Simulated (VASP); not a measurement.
# The band structure of Pb(111)

Pb(111) as a slab 17 Å thick, a = 3.500 Å in the plane. The plot shows bands taken from a PBE calculation by VASP (a plane-wave cutoff of 300 eV and 15 × 15 × 1 k-points). Dots are the computed points. Zero is the Fermi level.

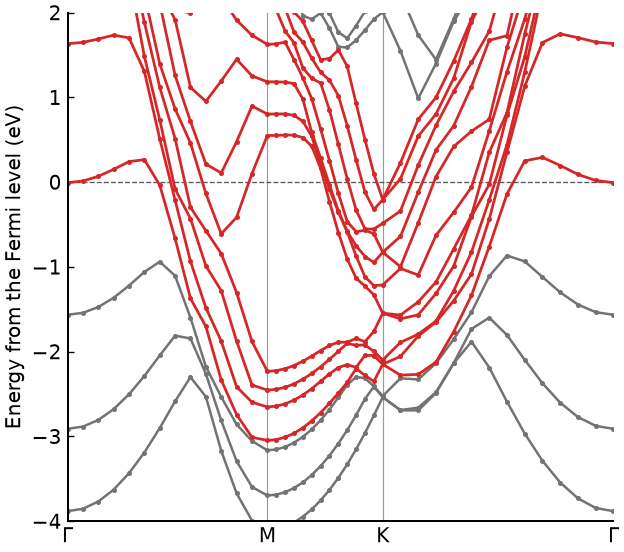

11 bands cross the Fermi level on these lines, so there is no gap. The lowest of them runs from −3.05 eV at M to 0.29 eV between Γ and K (about 31 % of the way from Γ). Another, higher up, runs from −2.65 eV at M to 1.75 eV between Γ and K (about 23 % of the way from Γ). Spin–orbit coupling is left out.

Measured cost: 1.8 min on 2 MPI ranks of Intel Xeon Platinum 8375C at 2.90GHz (Ice Lake), shared host (VASP, SCF, bands and DOS, PBE, Pb, 7 atoms, k-mesh 15×15×1, cutoff 300 eV).
